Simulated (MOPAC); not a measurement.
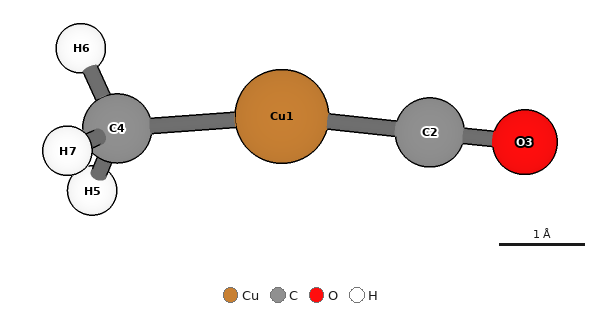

*The input geometry (ball-and-stick view, seen at a tilt; atoms are numbered from 1 in the order of the input). Sticks mark near contacts.*

## Energy and gradient calculation of C2H3CuO

System: C2H3CuO (Cu(CO)Me).
Method: PM7-HH, closed shell, dispersion built in, in an applied electric field, COSMO solvent ethanol (MOPAC 23.2.5).

The geometry comes from this level: GFN2-xTB.

## The input (input.mop)
```
PM7-HH 1SCF EPS=24.9 FIELD=(1.0,1.0,1.5) PRECISE GRADIENTS THREADS=1 AUX(PRECISION=6)
gradient of C2H3CuO

Cu     0.158460 +1    -0.080360 +1     0.651760 +1
C      0.016340 +1    -0.005030 +1     2.417570 +1
O     -0.070120 +1     0.038960 +1     3.552590 +1
C     -0.008620 +1     0.002860 +1    -1.322290 +1
H     -1.029910 +1    -0.007880 +1    -1.713660 +1
H      0.487000 +1    -0.843000 +1    -1.817860 +1
H      0.446840 +1     0.894460 +1    -1.768100 +1
```

Launched with:
```bash
mopac input.mop
```

## The program's output
```
MOPAC v23.2.5
PM7-HH CALCULATION RESULTS

 *  PM7        - The PM7 Hamiltonian to be used
 *  FIELD      - AN EXTERNAL ELECTRIC FIELD IS TO BE USED
 *  EPS=24.9   - USE COSMO IMPLICIT SOLVATION MODEL
 *  PRECISE    - TIGHTER CRITERIA TO BE USED
 *  1SCF       - DO 1 SCF AND THEN STOP
 *  THREADS=1  - MULTI-THREADING NOT USED
 *  AUX        - OUTPUT AUXILIARY INFORMATION
 *  GRADIENTS  - ALL GRADIENTS TO BE PRINTED
PM7-HH 1SCF EPS=24.9 FIELD=(1.0,1.0,1.5) PRECISE GRADIENTS THREADS=1 AUX(PRECISION=6)
 gradient of C2H3CuO

   ATOM   CHEMICAL          X               Y               Z
  NUMBER   SYMBOL      (ANGSTROMS)     (ANGSTROMS)     (ANGSTROMS)

     1      Cu          0.15846000  *  -0.08036000  *   0.65176000  *
     2       C          0.01634000  *  -0.00503000  *   2.41757000  *
     3       O         -0.07012000  *   0.03896000  *   3.55259000  *
     4       C         -0.00862000  *   0.00286000  *  -1.32229000  *
     5       H         -1.02991000  *  -0.00788000  *  -1.71366000  *
     6       H          0.48700000  *  -0.84300000  *  -1.81786000  *
     7       H          0.44684000  *   0.89446000  *  -1.76810000  *

          CARTESIAN COORDINATES

    NO.       ATOM           X           Y           Z

     1        Cu          0.1585     -0.0804      0.6518
     2         C          0.0163     -0.0050      2.4176
     3         O         -0.0701      0.0390      3.5526
     4         C         -0.0086      0.0029     -1.3223
     5         H         -1.0299     -0.0079     -1.7137
     6         H          0.4870     -0.8430     -1.8179
     7         H          0.4468      0.8945     -1.7681

           Empirical Formula: C2 H3 O Cu  =     7 atoms

      MOLECULAR POINT GROUP   :   C1

      RHF CALCULATION, NO. OF DOUBLY OCCUPIED LEVELS = 14

          THE ELECTRIC FIELD IS   1.00000   1.00000   1.50000 VOLTS/ANGSTROM

 -------------------------------------------------------------------------------
 PM7-HH 1SCF EPS=24.9 FIELD=(1.0,1.0,1.5) PRECISE GRADIENTS THREADS=1 AUX(PRECISION=6)
 gradient of C2H3CuO

     1SCF WAS SPECIFIED, SO BFGS WAS NOT USED
     SCF FIELD WAS ACHIEVED

                              PM7-HH CALCULATION

          FINAL HEAT OF FORMATION =         39.31062 KCAL/MOL =     164.47562 KJ/MOL
          VAN DER WAALS AREA      =        104.66 SQUARE ANGSTROMS

          DIELECTRIC ENERGY       =         -0.71738 EV
          COSMO AREA              =        104.66 SQUARE ANGSTROMS
          COSMO VOLUME            =         80.88 CUBIC ANGSTROMS

          GRADIENT NORM           =        206.30518          =       77.97603 PER ATOM
          IONIZATION POTENTIAL    =          8.814446 EV
          HOMO LUMO ENERGIES (EV) =         -8.814 -2.800
          NO. OF FILLED LEVELS    =         14
          MOLECULAR WEIGHT        =        106.5911         POINT GROUP:  C1

          MOLECULAR DIMENSIONS (Angstroms)

            Atom       Atom       Distance
            H     6    O     3     5.47083
            H     7    H     5     1.73048
            H     5    O     3     1.46121

          SCF CALCULATIONS        =          2

          WALL-CLOCK TIME         =      0.027 SECONDS
          COMPUTATION TIME        =      0.025 SECONDS

          LARGEST ATOMIC GRADIENTS

          Atom     Label                     Cartesian Gradients           Cartesian Coordinates       |Gradient|
                                           X          Y          Z        X          Y          Z

             1      Cu                  -2.605     14.063    170.826    0.15846   -0.08036    0.65176    171.424
             2       C                  25.943     14.266    -75.219    0.01634   -0.00503    2.41757     80.836
             3       O                  -8.609    -15.298    -64.406   -0.07012    0.03896    3.55259     66.756
             4       C                 -28.423    -26.949     -2.978   -0.00862    0.00286   -1.32229     39.280
             5       H                  12.781      7.695    -10.546   -1.02991   -0.00788   -1.71366     18.269
             6       H                   2.774     10.905     -8.834    0.48700   -0.84300   -1.81786     14.306
             7       H                  -1.862     -4.682     -8.843    0.44684    0.89446   -1.76810     10.178

       FINAL  POINT  AND  DERIVATIVES

   PARAMETER     ATOM    TYPE            VALUE        GRADIENT
      1          1 Cu    CARTESIAN X     0.158460     -2.604991  KCAL/ANGSTROM
      2          1 Cu    CARTESIAN Y    -0.080360     14.063221  KCAL/ANGSTROM
      3          1 Cu    CARTESIAN Z     0.651760    170.826153  KCAL/ANGSTROM
      4          2  C    CARTESIAN X     0.016340     25.942905  KCAL/ANGSTROM
      5          2  C    CARTESIAN Y    -0.005030     14.265709  KCAL/ANGSTROM
      6          2  C    CARTESIAN Z     2.417570    -75.218899  KCAL/ANGSTROM
      7          3  O    CARTESIAN X    -0.070120     -8.608625  KCAL/ANGSTROM
      8          3  O    CARTESIAN Y     0.038960    -15.298043  KCAL/ANGSTROM
      9          3  O    CARTESIAN Z     3.552590    -64.406256  KCAL/ANGSTROM
     10          4  C    CARTESIAN X    -0.008620    -28.422745  KCAL/ANGSTROM
     11          4  C    CARTESIAN Y     0.002860    -26.948544  KCAL/ANGSTROM
     12          4  C    CARTESIAN Z    -1.322290     -2.977687  KCAL/ANGSTROM
     13          5  H    CARTESIAN X    -1.029910     12.781009  KCAL/ANGSTROM
     14          5  H    CARTESIAN Y    -0.007880      7.694534  KCAL/ANGSTROM
     15          5  H    CARTESIAN Z    -1.713660    -10.545776  KCAL/ANGSTROM
     16          6  H    CARTESIAN X     0.487000      2.774337  KCAL/ANGSTROM
     17          6  H    CARTESIAN Y    -0.843000     10.904758  KCAL/ANGSTROM
     18          6  H    CARTESIAN Z    -1.817860     -8.834436  KCAL/ANGSTROM
     19          7  H    CARTESIAN X     0.446840     -1.861890  KCAL/ANGSTROM
     20          7  H    CARTESIAN Y     0.894460     -4.681636  KCAL/ANGSTROM
     21          7  H    CARTESIAN Z    -1.768100     -8.843097  KCAL/ANGSTROM

   ATOM   CHEMICAL          X               Y               Z
  NUMBER   SYMBOL      (ANGSTROMS)     (ANGSTROMS)     (ANGSTROMS)

     1      Cu          0.15846000  *  -0.08036000  *   0.65176000  *
     2       C          0.01634000  *  -0.00503000  *   2.41757000  *
     3       O         -0.07012000  *   0.03896000  *   3.55259000  *
     4       C         -0.00862000  *   0.00286000  *  -1.32229000  *
     5       H         -1.02991000  *  -0.00788000  *  -1.71366000  *
     6       H          0.48700000  *  -0.84300000  *  -1.81786000  *
     7       H          0.44684000  *   0.89446000  *  -1.76810000  *

                             CARTESIAN COORDINATES

   1   Cu        0.158460000    -0.080360000     0.651760000
   2    C        0.016340000    -0.005030000     2.417570000
   3    O       -0.070120000     0.038960000     3.552590000
   4    C       -0.008620000     0.002860000    -1.322290000
   5    H       -1.029910000    -0.007880000    -1.713660000
   6    H        0.487000000    -0.843000000    -1.817860000
   7    H        0.446840000     0.894460000    -1.768100000

           Empirical Formula: C2 H3 O Cu  =     7 atoms

      MOLECULAR POINT GROUP   :   C1

                  EIGENVALUES
 -37.69940 -25.96005 -20.57254 -20.52554 -20.49450 -18.83464 -10.41926 -10.09276
 -10.09273  -9.99540  -9.96969  -9.95055  -9.88776  -8.81445  -2.79987  -2.78934
   0.31663   5.70027   8.49513   9.41328  11.22715  27.21268  27.22570  29.36115

              NET ATOMIC CHARGES AND DIPOLE CONTRIBUTIONS

  ATOM NO.   TYPE          CHARGE      No. of ELECS.   s-Pop       p-Pop       d-Pop
    1         Cu           0.387784       10.6122     0.55176     0.09936     9.96110
    2          C           0.842623        3.1574     1.60299     1.55439
    3          O          -0.712280        6.7123     1.82571     4.88657
    4          C          -0.903221        4.9032     1.09533     3.80789
    5          H           0.183484        0.8165     0.81652
    6          H           0.153903        0.8461     0.84610
    7          H           0.047706        0.9523     0.95229
 DIPOLE           X         Y         Z       TOTAL
 POINT-CHG.     0.193    -0.741     1.322     1.527
 HYBRID        -0.317    -0.105     0.827     0.892
 SUM           -0.124    -0.846     2.149     2.313

          ATOMIC ORBITAL ELECTRON POPULATIONS

     Atom    s        px        py        pz      x^2-y^2     xz        z^2       yz        xy
    1 Cu   0.55176   0.00294   0.00296   0.09346   1.99991   1.98169   1.99575   1.98383   1.99992
    2  C   1.60299   0.35351   0.33942   0.86146
    3  O   1.82571   1.68015   1.67883   1.52760
    4  C   1.09533   1.24098   1.14513   1.42178
    5  H   0.81652
    6  H   0.84610
    7  H   0.95229

 *                    *
 * JOB ENDED NORMALLY *
 *                    *

 TOTAL JOB TIME:             0.04 SECONDS

 == MOPAC DONE ==
```

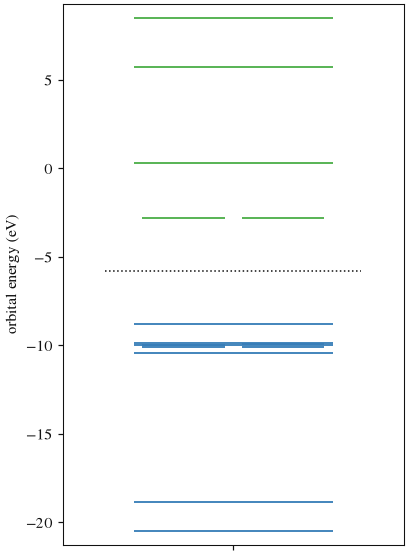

*Orbital energies near the frontier; the dotted line parts filled from empty levels, and levels within 0.02 eV of each other stand side by side.*

Highest filled −8.81 eV, lowest empty −2.80 eV, 6.01 eV apart.

## Summary

```csv
quantity,value
outcome,converged
heat of formation,39.31 kcal/mol
basis functions,24
largest force,7.434 eV/Å
HOMO,−8.81 eV
LUMO,−2.80 eV
dipole moment,2.31 D
hardware,"1 thread of Arm Neoverse N1, 16 GiB of memory available, shared host"
peak memory,0.12 GiB
```

## Remarks

Settings chosen away from the usual ones: field. MOPAC's energies along a path are heats of formation.
